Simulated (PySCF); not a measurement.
# C4H8BF2Si (doublet): what the fields show

| atom | x (Å) | y (Å) | z (Å) |
| --- | --- | --- | --- |
| F | 1.9661 | 1.5344 | 0.3024 |
| B | 2.0116 | 0.2146 | 0.4107 |
| F | 2.9789 | -0.2133 | 1.2130 |
| C | 0.9742 | -0.7598 | -0.1998 |
| C | 0.1356 | -0.3447 | -1.3237 |
| C | -0.7799 | 0.7915 | -1.0677 |
| C | -1.4984 | 0.5320 | 0.2847 |
| Si | -0.4406 | -0.7800 | 1.1754 |
| H | 1.3980 | -1.7532 | -0.3391 |
| H | 0.0948 | -0.9153 | -2.2327 |
| H | -1.4939 | 0.9200 | -1.8817 |
| H | -0.2088 | 1.7225 | -0.9775 |
| H | -1.6173 | 1.4543 | 0.8526 |
| H | -2.5034 | 0.1544 | 0.0957 |
| H | -0.9771 | -2.1424 | 1.1414 |
| H | -0.0472 | -0.4060 | 2.5349 |

Geometry: GFN2-xTB.

Method: UKS B3LYP, pcH-1 on B C F H Si, non-relativistic, mean-field spin-orbit, GIAO in PySCF 2.14.0, density-fitted response routines.

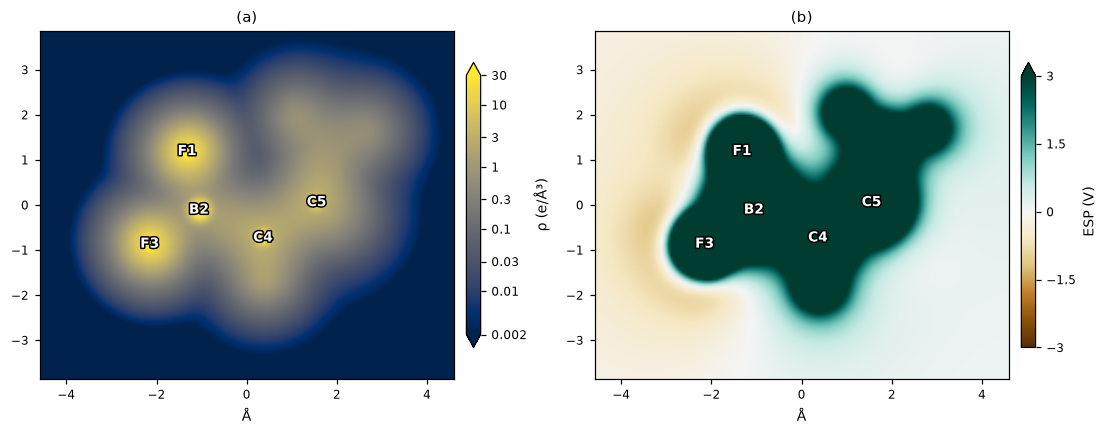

Figure 1. (a) total electron density; (b) molecular electrostatic potential on the plane of atoms F1, B2 and F3.

Question: Read the bonding off the picture.

Answer:
- The plane passes through F, B and C nuclei.
- B–F (1.33 Å): ρ is about 2.2 e/Å³ halfway.
- C–C (1.46 Å): ρ at the midpoint is about 1.8 e/Å³.
- C–B (1.55 Å): the density is about 1.5 e/Å³ at the midpoint.
- In this plane, outside the dense part of the molecule, the potential is most negative (−1.0 V) near F3.

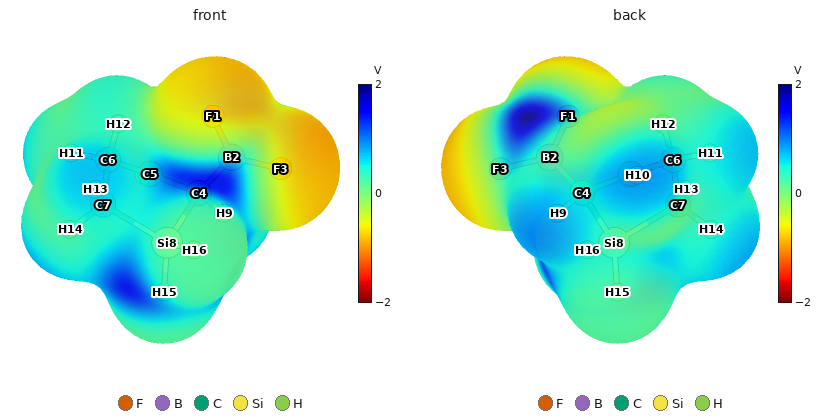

Figure 2. The molecular electrostatic potential painted on the density surface at 0.002 e/bohr³, seen from the front and from behind; the colour scale runs from red (negative) to blue (positive).

Question: Describe the electrostatic potential map.

Answer: The most negative region (about −0.9 V) lies over F1 and F3, the most positive (about +1.6 V) over B2.

Cost: the PySCF run behind this (16 atoms in its input) took 1.7 min of wall time on one thread of Arm Neoverse V1, with a peak memory of 0.96 GiB. The host was shared with other jobs.
